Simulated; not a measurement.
**Molecular dynamics of Pt16W (part 1 of 3)**

The run: molecular dynamics of Pt16W (slab, 17 atoms in the cell). Method and program: DFT LDA, scalar-relativistic, plane waves, PAW, PAW set soft_1, no spin polarisation.

The input holds or restrains some coordinates. It belongs to a series of runs on one base structure; here: dynamics from the last frame of the run before. Figures and captions count atoms from 1; the log counts them from 0 in places.

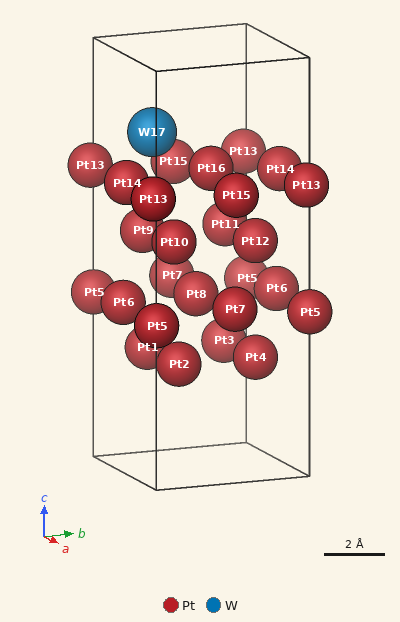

Fig. 1: The input geometry (spheres-only view of the cell of the calculation, with the vacuum cut short, seen slightly off an axis; atoms are numbered from 1 in the order of the input).

Key numbers

```tsv
quantity	value
outcome	finished
mean temperature over the second half	1497 K
trajectory	240 steps, 720 fs
ensemble	nvt_langevin
temperature in the input	1800.0 K
time step	3 fs
electrons treated	302
potential energy (free energy of the electrons) (last step)	−206059.6122 eV
Fermi energy (last step)	8.772 eV
largest force (length of the vector) (last step), held atoms and coordinates included	3.156 eV/Å
hardware	2 threads of Intel Xeon (Sapphire Rapids), 32 GiB of memory available, shared host
wall time	35 min (CPU time 66 min)
peak memory	1.5 GiB
```

Remarks

Warnings of the run: the PAW datasets were made with another functional. Spin–orbit coupling is left out, which matters for Pt and W. The k-point mesh is coarse for a cell of this size, so the results may not be converged.

The input
```yaml
crystal:
  lattice:
    - [5.543717, 0.0, 0.0]
    - [0.0, 5.543717, 0.0]
    - [0.0, 0.0, 16.88]
  atoms:
    - { symbol: Pt, position: [0.25, 0.25, 0.0592417] }
    - { symbol: Pt, position: [0.75, 0.25, 0.0592417] }
    - { symbol: Pt, position: [0.25, 0.75, 0.0592417] }
    - { symbol: Pt, position: [0.75, 0.75, 0.0592417] }
    - { symbol: Pt, position: [0.00150245, 0.00143197, 0.16177518] }
    - { symbol: Pt, position: [0.49124901, -0.00671805, 0.17430336] }
    - { symbol: Pt, position: [0.00502015, 0.5110522, 0.18111832] }
    - { symbol: Pt, position: [0.4838791, 0.47106245, 0.17789921] }
    - { symbol: Pt, position: [0.22656912, 0.22857244, 0.29582841] }
    - { symbol: Pt, position: [0.70674693, 0.23615583, 0.30515608] }
    - { symbol: Pt, position: [0.2469021, 0.75846573, 0.29570391] }
    - { symbol: Pt, position: [0.72449908, 0.76002858, 0.29428666] }
    - { symbol: Pt, position: [-0.01637704, -0.01284105, 0.41856318] }
    - { symbol: Pt, position: [0.49873629, 0.0119739, 0.41792528] }
    - { symbol: Pt, position: [-0.00542951, 0.5242709, 0.41166825] }
    - { symbol: Pt, position: [0.51294912, 0.55823074, 0.43231834] }
    - { symbol: W, position: [0.25401924, 0.27969447, 0.49604053] }
basis:
  ecutwfc: 420.0
kpoints:
  mp_grid: { grid: [2, 2, 1] }
hamiltonian:
  xc: lda
  pseudopotentials: { kind: paw, paw: { folder: soft_1 } }
scf:
  occupations: { method: fermi_dirac, width: 0.05 }
  lower_state_search: "off"
md:
  timestep: 3
  n_steps: 240
  ensemble: nvt_langevin
  temperature: 1800.0
  initial_velocities: maxwell_boltzmann
  seed: 446034
  friction: 0.01
  constraints: [{ sites: [0, 1, 2, 3] }]
```

Command:
```bash
dft run input.yaml --threads 2 --pin off --max-ram 5120MiB --backend cpu --events-out ev --progress --plain --runs-dir out
```

The program's output
```
Warning: md: disabling space-group detection — thermal motion breaks the input geometry's symmetry, so no spatial operation reduces the k-mesh or symmetrises the density; time reversal is kept, so that k and −k are solved as one point where they differ and the mesh holds both, and exact exchange and, on two spinor components, a DFT+U term hold to it where the run has them: on two components no moment then forms, and a state that bears one, which a typed moment (crystal.atoms[].spin; refused beside efield: under a hybrid functional) reaches, can lie lower, under hf by electronvolts; crystal.symmetry.detect: false (a key that needs symmetry detection or time reversal refuses this as the deck is read) with time_reversal: false beside it drops time reversal too
Warning: [file] the record states the generating functional pbe (its physics header spells it `PBE`), which answers neither for hamiltonian.xc's functional nor for the lda family's — results may be inconsistent (PPs are generated against a specific XC)
Warning: [file] the record states the generating functional pbe (its physics header spells it `PBE`), which answers neither for hamiltonian.xc's functional nor for the lda family's — results may be inconsistent (PPs are generated against a specific XC)
Engine: dft, x86_64-unknown-linux-gnu
Pseudopotentials: kind: paw
Pseudopotential: Pt, paw, valence charge 18, recommended cutoff 420 eV (normal), [file]
Pseudopotential: W, paw, valence charge 14, recommended cutoff 420 eV (normal), [file]
Functional definition: SPW92
  exchange = slater_x
  correlation = pw_c
Crystal: 17 atoms, lattice volume = 518.770 Å³
Basis set: ecut = 420 eV, 10117 PW (Γ)
Bands: 182, of which v1, the nominal top of the filled ones, is band 151 counted from 1 (150 counted from 0)
Symmetry: 1 space group operations
k-points: 4
Non-local potential: Pt, projectors of the file, l = 0: 3, l = 1: 2, l = 2: 2, l = 3: 1
Non-local potential: W, projectors of the file, l = 0: 3, l = 1: 2, l = 2: 2, l = 3: 1
PAW form: soft (Blöchl's): semilocal exchange-correlation on the pseudo side does not see the compensation charge
PAW frozen core: Pt, regenerated for the run's functional, and the local potential with it (the file was generated under x = pbe(κ = 0.804, μ = 0.2195149727645171), c = pbe(β = 0.06672455060314922))
PAW frozen core: W, regenerated for the run's functional, and the local potential with it (the file was generated under x = pbe(κ = 0.804, μ = 0.2195149727645171), c = pbe(β = 0.06672455060314922))
PAW one-centre angular grid: Pt, 590 points (default); XC on 64 Gauss nodes
PAW one-centre angular grid: W, 590 points (default); XC on 64 Gauss nodes
Initial density: superposition of atomic densities (neutral atoms: chi_scale 0, normalization atom)
Initial wavefunctions: pseudopotential atomic-orbital guess
Functional: x = slater, c = lda
SCF iter   1: F=—  HF=-206068.580420 eV  |F-HF|=—  |Δ(HF+E_count)|=         —  Δρ=6.94e-2  dr2=2.73e1  ethr=3.10e-3  ⟨swp⟩=7.2  Hψ=2868  notcnv=0  defer=36
preconditioner: auto → LDOS  [metal: Δε(μ)=0.017 eV  Ē_g=6.836 eV  σ=0.050 eV  W_gap=0.09  n_scr=120 (ndim 8)  ℏωp=21.0 eV  f_vac=0.419  D(μ)=29.28/eV (n_scr^D=284)  β→1.0]
SCF iter   2: F=—  HF=-206066.907783 eV  |F-HF|=—  |Δ(HF+E_count)|=    1.67e0  Δρ=5.92e-2  dr2=2.14e1  ethr=3.10e-3  ⟨swp⟩=3.2  Hψ=1875  notcnv=0  defer=63
SCF iter   3: F=—  HF=-206061.106507 eV  |F-HF|=—  |Δ(HF+E_count)|=    5.80e0  Δρ=9.67e-3  dr2=1.16e0  ethr=3.10e-3  ⟨swp⟩=3.0  Hψ=1456  notcnv=0  defer=61
SCF iter   4: F=—  HF=-206060.928588 eV  |F-HF|=—  |Δ(HF+E_count)|=   1.78e-1  Δρ=3.94e-3  dr2=3.03e-1  ethr=3.84e-4  ⟨swp⟩=3.0  Hψ=1319  notcnv=0  defer=58
SCF iter   5: F=—  HF=-206060.908968 eV  |F-HF|=—  |Δ(HF+E_count)|=   1.96e-2  Δρ=2.41e-3  dr2=1.27e-1  ethr=1.00e-4  ⟨swp⟩=2.0  Hψ=1056  notcnv=0  defer=58
SCF iter   6: F=—  HF=-206060.904507 eV  |F-HF|=—  |Δ(HF+E_count)|=   4.46e-3  Δρ=1.61e-3  dr2=3.27e-2  ethr=4.22e-5  ⟨swp⟩=1.5  Hψ=673  notcnv=0  defer=58
SCF iter   7: F=—  HF=-206060.901279 eV  |F-HF|=—  |Δ(HF+E_count)|=   3.23e-3  Δρ=8.04e-4  dr2=6.60e-3  ethr=1.08e-5  ⟨swp⟩=2.0  Hψ=993  notcnv=0  defer=58
SCF iter   8: F=—  HF=-206060.901189 eV  |F-HF|=—  |Δ(HF+E_count)|=   8.95e-5  Δρ=3.61e-4  dr2=1.83e-3  ethr=2.19e-6  ⟨swp⟩=2.5  Hψ=974  notcnv=0  defer=58
SCF iter   9: F=—  HF=-206060.901114 eV  |F-HF|=—  |Δ(HF+E_count)|=   7.55e-5  Δρ=1.78e-4  dr2=4.65e-4  ethr=6.06e-7  ⟨swp⟩=2.0  Hψ=960  notcnv=0  defer=58
SCF iter  10: F=—  HF=-206060.901046 eV  |F-HF|=—  |Δ(HF+E_count)|=   6.75e-5  Δρ=9.99e-5  dr2=1.64e-4  ethr=1.54e-7  ⟨swp⟩=1.8  Hψ=873  notcnv=0  defer=58
SCF iter  11: F=—  HF=-206060.901038 eV  |F-HF|=—  |Δ(HF+E_count)|=   8.48e-6  Δρ=5.63e-5  dr2=4.18e-5  ethr=5.44e-8  ⟨swp⟩=2.0  Hψ=880  notcnv=0  defer=58
SCF iter  12: F=—  HF=-206060.901030 eV  |F-HF|=—  |Δ(HF+E_count)|=   8.07e-6  Δρ=3.23e-5  dr2=1.87e-5  ethr=1.38e-8  ⟨swp⟩=2.0  Hψ=971  notcnv=0  defer=58
SCF iter  13: F=—  HF=-206060.900454 eV  |F-HF|=—  |Δ(HF+E_count)|=   5.76e-4  Δρ=1.86e-5  dr2=4.58e-6  ethr=6.18e-9  ⟨swp⟩=1.8  Hψ=943  notcnv=0  defer=58
SCF iter  14: F=—  HF=-206060.900453 eV  |F-HF|=—  |Δ(HF+E_count)|=   2.99e-7  Δρ=8.61e-6  dr2=9.07e-7  ethr=1.52e-9  ⟨swp⟩=2.2  Hψ=906  notcnv=0  defer=58
SCF iter  15: F=—  HF=-206060.900453 eV  |F-HF|=—  |Δ(HF+E_count)|=   8.93e-9  Δρ=4.04e-6  dr2=2.25e-7  ethr=3.00e-10  ⟨swp⟩=2.0  Hψ=961  notcnv=0  defer=58
SCF iter  16: F=—  HF=-206060.900453 eV  |F-HF|=—  |Δ(HF+E_count)|=   1.51e-9  Δρ=1.83e-6  dr2=4.06e-8  ethr=7.46e-11  ⟨swp⟩=2.0  Hψ=978  notcnv=0  defer=58
SCF iter  17: F=-206060.900453 eV  HF=-206060.900453 eV  |F-HF|=7.57e-9  |Δ(HF+E_count)|=   1.19e-9  Δρ=7.86e-7  dr2=8.68e-9  ethr=5.63e-12  ⟨swp⟩=4.2  Hψ=2049  notcnv=0
SCF 1 converged in 17 iterations: F = -206060.900453 eV  dr2 = 8.68e-9
  greatest PAW one-centre occupation: 1.000 electrons in one spin orbital (limit 2), on the Pt atom at site 13 (counted from 0), in its partial waves of l = 0
md step     0: t =     0.00 fs  T =  1800.0 K  F+E_penalty+E_count = -206060.90045345 eV  E_kin = 3.024684 eV  (17 SCF iters)
Initial density: handed on by an earlier stage of this run
Initial wavefunctions: those handed on with the density
iter 1 solved again at ethr=9.03e-6 eV; its pass at ethr=3.10e-3 eV (dr2=2.73e-2 eV) is discarded
SCF iter   1: F=—  HF=-206060.904736 eV  |F-HF|=—  |Δ(HF+E_count)|=         —  Δρ=2.01e-3  dr2=1.07e-2  ethr=9.03e-6  ⟨swp⟩=3.2  Hψ=3597  notcnv=0
preconditioner: auto → LDOS  [metal: Δε(μ)=0.045 eV  Ē_g=6.844 eV  σ=0.050 eV  W_gap=0.22  n_scr=120 (ndim 8)  ℏωp=21.0 eV  f_vac=0.418  D(μ)=32.53/eV (n_scr^D=306)  β→1.0]
SCF iter   2: F=—  HF=-206060.903434 eV  |F-HF|=—  |Δ(HF+E_count)|=   1.30e-3  Δρ=7.79e-4  dr2=5.18e-3  ethr=3.53e-6  ⟨swp⟩=2.0  Hψ=1439  notcnv=0
SCF iter   3: F=—  HF=-206060.902432 eV  |F-HF|=—  |Δ(HF+E_count)|=   1.00e-3  Δρ=3.20e-4  dr2=9.80e-4  ethr=1.72e-6  ⟨swp⟩=2.0  Hψ=1371  notcnv=0
SCF iter   4: F=—  HF=-206060.902262 eV  |F-HF|=—  |Δ(HF+E_count)|=   1.70e-4  Δρ=1.28e-4  dr2=1.85e-4  ethr=3.24e-7  ⟨swp⟩=2.5  Hψ=1311  notcnv=0
SCF iter   5: F=—  HF=-206060.902206 eV  |F-HF|=—  |Δ(HF+E_count)|=   5.60e-5  Δρ=7.34e-5  dr2=6.27e-5  ethr=6.11e-8  ⟨swp⟩=2.0  Hψ=1044  notcnv=0
SCF iter   6: F=—  HF=-206060.902209 eV  |F-HF|=—  |Δ(HF+E_count)|=   3.41e-6  Δρ=4.00e-5  dr2=2.10e-5  ethr=2.08e-8  ⟨swp⟩=1.2  Hψ=786  notcnv=0
SCF iter   7: F=—  HF=-206060.901651 eV  |F-HF|=—  |Δ(HF+E_count)|=   5.58e-4  Δρ=2.29e-5  dr2=8.39e-6  ethr=6.95e-9  ⟨swp⟩=1.2  Hψ=810  notcnv=0
SCF iter   8: F=—  HF=-206060.901651 eV  |F-HF|=—  |Δ(HF+E_count)|=   3.95e-7  Δρ=1.17e-5  dr2=2.08e-6  ethr=2.78e-9  ⟨swp⟩=1.2  Hψ=729  notcnv=0
SCF iter   9: F=—  HF=-206060.901650 eV  |F-HF|=—  |Δ(HF+E_count)|=   7.87e-8  Δρ=5.11e-6  dr2=3.77e-7  ethr=6.87e-10  ⟨swp⟩=1.8  Hψ=745  notcnv=0
[...]
md step     1: t =     3.00 fs  T =  2010.0 K  F+E_penalty+E_count = -206060.90165045 eV  E_kin = 3.377480 eV  (12 SCF iters)
[... from here on the SCF iterations and repeated set-up lines of each step are left out, up to the last step ...]
md step     2: t =     6.00 fs  T =  2050.9 K  F+E_penalty+E_count = -206060.89727178 eV  E_kin = 3.446252 eV  (12 SCF iters)
md step     3: t =     9.00 fs  T =  1817.2 K  F+E_penalty+E_count = -206060.89250857 eV  E_kin = 3.053584 eV  (12 SCF iters)
md step     4: t =    12.00 fs  T =  1731.0 K  F+E_penalty+E_count = -206060.87965550 eV  E_kin = 2.908654 eV  (12 SCF iters)
md step     5: t =    15.00 fs  T =  1789.6 K  F+E_penalty+E_count = -206060.86307855 eV  E_kin = 3.007212 eV  (9 SCF iters)
md step     6: t =    18.00 fs  T =  1664.2 K  F+E_penalty+E_count = -206060.83978255 eV  E_kin = 2.796415 eV  (9 SCF iters)
md step     7: t =    21.00 fs  T =  1584.9 K  F+E_penalty+E_count = -206060.81062818 eV  E_kin = 2.663274 eV  (9 SCF iters)
md step     8: t =    24.00 fs  T =  1559.9 K  F+E_penalty+E_count = -206060.79056953 eV  E_kin = 2.621177 eV  (10 SCF iters)
md step     9: t =    27.00 fs  T =  1274.8 K  F+E_penalty+E_count = -206060.76823350 eV  E_kin = 2.142182 eV  (9 SCF iters)
md step    10: t =    30.00 fs  T =  1213.2 K  F+E_penalty+E_count = -206060.74551905 eV  E_kin = 2.038652 eV  (12 SCF iters)
md step    11: t =    33.00 fs  T =  1248.0 K  F+E_penalty+E_count = -206060.72644657 eV  E_kin = 2.097173 eV  (8 SCF iters)
md step    12: t =    36.00 fs  T =  1082.8 K  F+E_penalty+E_count = -206060.70862662 eV  E_kin = 1.819560 eV  (9 SCF iters)
md step    13: t =    39.00 fs  T =  1179.4 K  F+E_penalty+E_count = -206060.68800933 eV  E_kin = 1.981911 eV  (9 SCF iters)
md step    14: t =    42.00 fs  T =  1089.3 K  F+E_penalty+E_count = -206060.66144669 eV  E_kin = 1.830379 eV  (9 SCF iters)
md step    15: t =    45.00 fs  T =  1053.5 K  F+E_penalty+E_count = -206060.62377661 eV  E_kin = 1.770251 eV  (8 SCF iters)
md step    16: t =    48.00 fs  T =  1037.5 K  F+E_penalty+E_count = -206060.57094562 eV  E_kin = 1.743348 eV  (9 SCF iters)
md step    17: t =    51.00 fs  T =   881.7 K  F+E_penalty+E_count = -206060.53488227 eV  E_kin = 1.481629 eV  (9 SCF iters)
md step    18: t =    54.00 fs  T =   973.0 K  F+E_penalty+E_count = -206060.53351083 eV  E_kin = 1.635094 eV  (10 SCF iters)
md step    19: t =    57.00 fs  T =  1262.3 K  F+E_penalty+E_count = -206060.55459112 eV  E_kin = 2.121147 eV  (9 SCF iters)
md step    20: t =    60.00 fs  T =  1470.8 K  F+E_penalty+E_count = -206060.58271931 eV  E_kin = 2.471539 eV  (12 SCF iters)
md step    21: t =    63.00 fs  T =  1565.2 K  F+E_penalty+E_count = -206060.60877350 eV  E_kin = 2.630195 eV  (9 SCF iters)
md step    22: t =    66.00 fs  T =  1496.7 K  F+E_penalty+E_count = -206060.62592167 eV  E_kin = 2.515049 eV  (9 SCF iters)
md step    23: t =    69.00 fs  T =  1540.1 K  F+E_penalty+E_count = -206060.64381307 eV  E_kin = 2.587973 eV  (9 SCF iters)
md step    24: t =    72.00 fs  T =  1438.3 K  F+E_penalty+E_count = -206060.66049590 eV  E_kin = 2.416968 eV  (9 SCF iters)
md step    25: t =    75.00 fs  T =  1620.0 K  F+E_penalty+E_count = -206060.66752334 eV  E_kin = 2.722243 eV  (9 SCF iters)
md step    26: t =    78.00 fs  T =  1600.9 K  F+E_penalty+E_count = -206060.67587572 eV  E_kin = 2.690194 eV  (9 SCF iters)
md step    27: t =    81.00 fs  T =  1700.5 K  F+E_penalty+E_count = -206060.67502601 eV  E_kin = 2.857471 eV  (9 SCF iters)
md step    28: t =    84.00 fs  T =  1648.7 K  F+E_penalty+E_count = -206060.65902610 eV  E_kin = 2.770372 eV  (9 SCF iters)
md step    29: t =    87.00 fs  T =  1667.9 K  F+E_penalty+E_count = -206060.64536837 eV  E_kin = 2.802656 eV  (9 SCF iters)
md step    30: t =    90.00 fs  T =  1792.9 K  F+E_penalty+E_count = -206060.62659364 eV  E_kin = 3.012692 eV  (12 SCF iters)
md step    31: t =    93.00 fs  T =  1632.2 K  F+E_penalty+E_count = -206060.59089339 eV  E_kin = 2.742713 eV  (9 SCF iters)
md step    32: t =    96.00 fs  T =  1599.0 K  F+E_penalty+E_count = -206060.55538107 eV  E_kin = 2.686944 eV  (10 SCF iters)
md step    33: t =    99.00 fs  T =  1605.4 K  F+E_penalty+E_count = -206060.52312713 eV  E_kin = 2.697641 eV  (9 SCF iters)
md step    34: t =   102.00 fs  T =  1454.2 K  F+E_penalty+E_count = -206060.47770777 eV  E_kin = 2.443690 eV  (9 SCF iters)
md step    35: t =   105.00 fs  T =  1484.2 K  F+E_penalty+E_count = -206060.42050898 eV  E_kin = 2.493949 eV  (9 SCF iters)
md step    36: t =   108.00 fs  T =  1630.0 K  F+E_penalty+E_count = -206060.34670076 eV  E_kin = 2.738968 eV  (10 SCF iters)
md step    37: t =   111.00 fs  T =  1683.5 K  F+E_penalty+E_count = -206060.24956520 eV  E_kin = 2.828880 eV  (10 SCF iters)
md step    38: t =   114.00 fs  T =  1502.6 K  F+E_penalty+E_count = -206060.14312542 eV  E_kin = 2.524995 eV  (9 SCF iters)
md step    39: t =   117.00 fs  T =  1516.1 K  F+E_penalty+E_count = -206060.02835058 eV  E_kin = 2.547643 eV  (10 SCF iters)
md step    40: t =   120.00 fs  T =  1565.1 K  F+E_penalty+E_count = -206059.91091174 eV  E_kin = 2.630029 eV  (11 SCF iters)
md step    41: t =   123.00 fs  T =  1461.9 K  F+E_penalty+E_count = -206059.80637111 eV  E_kin = 2.456623 eV  (9 SCF iters)
md step    42: t =   126.00 fs  T =  1487.8 K  F+E_penalty+E_count = -206059.71014001 eV  E_kin = 2.500040 eV  (9 SCF iters)
md step    43: t =   129.00 fs  T =  1394.6 K  F+E_penalty+E_count = -206059.62019887 eV  E_kin = 2.343407 eV  (8 SCF iters)
md step    44: t =   132.00 fs  T =  1276.9 K  F+E_penalty+E_count = -206059.54928774 eV  E_kin = 2.145745 eV  (8 SCF iters)
md step    45: t =   135.00 fs  T =  1215.4 K  F+E_penalty+E_count = -206059.49095983 eV  E_kin = 2.042259 eV  (9 SCF iters)
```
